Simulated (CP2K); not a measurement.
# BClF2 (chlorodifluoroborane): PM6

Aim: the vertical singlet–triplet gap of BClF2 (chlorodifluoroborane) at PM6, from 2 runs. 

Program for the calculation: CP2K 2026.2.

4 further runs of the same task are left out: 2 that didn't finish, 2 set aside as unsound or not needed.

## Step 1: Starting point

BClF2: 4 atoms, total charge 0, spin state singlet. As SMILES, `FB(F)Cl`. The coordinates come from a PBE0-D4/def2-TZVP relaxation.

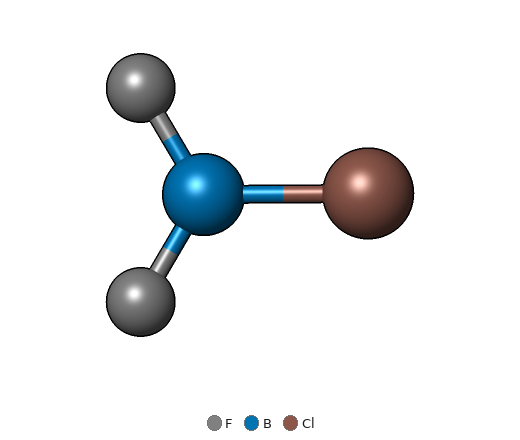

Viewed from a chosen angle; fluorine grey, boron blue, chlorine brown.

## Step 2: The energy at PM6

Contents of molecule.inp:

```
&GLOBAL
 PROJECT_NAME molecule
 RUN_TYPE ENERGY
 PRINT_LEVEL MEDIUM
&END GLOBAL

&FORCE_EVAL
 METHOD QS
 &DFT
  &QS
   METHOD PM6
   EPS_DEFAULT 1.0E-10
   &SE
    &COULOMB
     CUTOFF [angstrom] 50
     RC_RANGE [angstrom] 0
    &END COULOMB
    &EXCHANGE
     CUTOFF [angstrom] 50
     RC_RANGE [angstrom] 0
    &END EXCHANGE
   &END SE
  &END QS
  &POISSON
   PERIODIC NONE
   POISSON_SOLVER ANALYTIC
  &END POISSON
  &SCF
   SCF_GUESS ATOMIC
   EPS_SCF 1.0E-06
   MAX_SCF 100
   ADDED_MOS 2
   &DIAGONALIZATION
    ALGORITHM STANDARD
   &END DIAGONALIZATION
   &MIXING
    METHOD DIRECT_P_MIXING
    ALPHA 0.4
   &END MIXING
  &END SCF
  &PRINT
   &MOMENTS
    PERIODIC F
    REFERENCE COM
    MAX_MOMENT 1
   &END MOMENTS
   &MO ON
    ENERGIES T
    OCCUPATION_NUMBERS T
    NDIGITS 6
    &EACH
     QS_SCF 0
    &END EACH
    ADD_LAST NUMERIC
   &END MO
   &HIRSHFELD OFF
   &END HIRSHFELD
  &END PRINT
 &END DFT
 &SUBSYS
  &CELL
   ABC 14.3 14.1 13.5
   PERIODIC NONE
  &END CELL
  &COORD
   F      6.828150     6.007800     6.024000
   B      6.934750     7.220800     6.508300
   F      5.990250     8.092200     6.252600
   Cl     8.309750     7.667400     7.476000
  &END COORD
 &END SUBSYS
&END FORCE_EVAL
```

Started as:

```console
$ OMP_NUM_THREADS=1 cp2k.psmp -i molecule.inp -o molecule.out
```

The program printed:

```text
CP2K| version string:                                       CP2K version 2026.2
[...]
 GLOBAL| Method name                                                        CP2K
[...]
 GLOBAL| Run type                                                         ENERGY
[...]
                             - Atoms:                                          4
[...]
                             - Spherical basis functions:                     21
[...]
 Number of electrons:                                                         24
[...]
     1 P_Mix/Diag. 0.40E+00    0.0     0.54092213       -43.3457970565 -4.33E+01
[...]
    17 DIIS/Diag.  0.55E-07    0.0     0.00000022       -46.1850762532 -3.47E-12
  *** SCF run converged in    17 steps ***
  Core-core repulsion energy [eV]:                           1217.04193932089106
  Core Hamiltonian energy [eV]:                             -2090.44888602720448
  Two-electron integral energy [eV]:                         -766.70578332754053
  Electronic energy [eV]:                                   -2473.80177769097463
  Total energy [eV]:                                        -1256.75983837008357
  Atomic reference energy [eV]:                              1247.54115748971799
  Heat of formation [kcal/mol]:                              -212.58784823198249
[...]
 SE_DIPOLE| Moment [Debye]         -0.04169881      -0.01431175      -0.02991452
 SE_DIPOLE| Derivative [a.u.]       0.00000000       0.00000000       0.00000000
 ENERGY| Total FORCE_EVAL ( QS ) energy [hartree]            -46.185076253197636
[...]
```

Wall time 0.28 s (1 thread of Arm Neoverse V1, shared host).

## Step 3: The triplet

Contents of job.inp:

```
&GLOBAL
    PROJECT job
    RUN_TYPE ENERGY
    PRINT_LEVEL MEDIUM
&END GLOBAL
&FORCE_EVAL
    METHOD Quickstep
    &DFT
        MULTIPLICITY 3
        UKS T
        &QS
            METHOD PM6
            EPS_DEFAULT 1.0E-10
            &SE
                &COULOMB
                    CUTOFF [angstrom] 50
                    RC_RANGE [angstrom] 0
                &END COULOMB
                &EXCHANGE
                    CUTOFF [angstrom] 50
                    RC_RANGE [angstrom] 0
                &END EXCHANGE
            &END SE
        &END QS
        &POISSON
            PERIODIC NONE
            POISSON_SOLVER ANALYTIC
        &END POISSON
        &SCF
            SCF_GUESS ATOMIC
            EPS_SCF 1.0E-06
            MAX_SCF 100
            ADDED_MOS 2
            &DIAGONALIZATION
                ALGORITHM STANDARD
            &END DIAGONALIZATION
            &MIXING
                METHOD DIRECT_P_MIXING
                ALPHA 0.4
            &END MIXING
        &END SCF
        &PRINT
            &MOMENTS
                PERIODIC F
                REFERENCE COM
                MAX_MOMENT 1
            &END MOMENTS
            &MO ON
                ENERGIES T
                OCCUPATION_NUMBERS T
                NDIGITS 6
                &EACH
                    QS_SCF 0
                &END EACH
                ADD_LAST NUMERIC
            &END MO
            &HIRSHFELD OFF
            &END HIRSHFELD
        &END PRINT
    &END DFT
    &SUBSYS
        &CELL
            ABC 14.3 14.1 13.5
            PERIODIC NONE
        &END CELL
        &COORD
            F      6.828150     6.007800     6.024000
            B      6.934750     7.220800     6.508300
            F      5.990250     8.092200     6.252600
            Cl     8.309750     7.667400     7.476000
        &END COORD
    &END SUBSYS
&END FORCE_EVAL
```

Started as:

```console
$ OMP_NUM_THREADS=1 cp2k.psmp -i job.inp -o job.out
```

The program printed:

```text
CP2K| version string:                                       CP2K version 2026.2
[...]
 GLOBAL| Method name                                                        CP2K
[...]
 GLOBAL| Run type                                                         ENERGY
[...]
                             - Atoms:                                          4
[...]
                             - Spherical basis functions:                     21
[...]
 Number of electrons:                                                         13
[...]
     1 P_Mix/Diag. 0.40E+00    0.0     0.73898760       -43.3457970565 -4.33E+01
[...]
    16 DIIS/Diag.  0.11E-06    0.0     0.00000023       -46.0268234597 -8.63E-12
  *** SCF run converged in    16 steps ***
  Core-core repulsion energy [eV]:                           1217.04193932089106
  Core Hamiltonian energy [eV]:                             -2068.49751957053059
  Two-electron integral energy [eV]:                         -801.99596121949037
  Electronic energy [eV]:                                   -2469.49550018027594
  Total energy [eV]:                                        -1252.45356085938511
  Atomic reference energy [eV]:                              1247.54115748971799
  Heat of formation [kcal/mol]:                              -113.28272185115807
[...]
 SE_DIPOLE| Moment [Debye]         -2.92036353      -0.94937662      -2.05565779
 SE_DIPOLE| Derivative [a.u.]       0.00000000       0.00000000       0.00000000
 ENERGY| Total FORCE_EVAL ( QS ) energy [hartree]            -46.026823459683015
[...]
```

It took 0.28 s on 1 thread of Arm Neoverse V1, shared host.

## Step 4: Results

Level: PM6.

| quantity | value |
| --- | --- |
| singlet: total energy | -46.18508 Eh |
| singlet: dipole moment | 0.05 D |
| singlet: HOMO energy | -11.94 eV |
| singlet: LUMO energy | -0.45 eV |
| singlet: HOMO–LUMO gap | 11.49 eV |
| singlet: heat of formation | -212.6 kcal/mol |
| triplet: total energy | -46.02682 Eh |
| triplet: dipole moment | 3.70 D |
| triplet: HOMO energy (highest over α and β) | -7.60 eV |
| triplet: LUMO energy (lowest over α and β) | -4.63 eV |
| triplet: heat of formation | -113.3 kcal/mol |
| vertical energy of the triplet above the singlet | 4.306 eV |

**Reading.** At this shape the triplet lies 4.31 eV (415 kJ/mol) above the singlet.
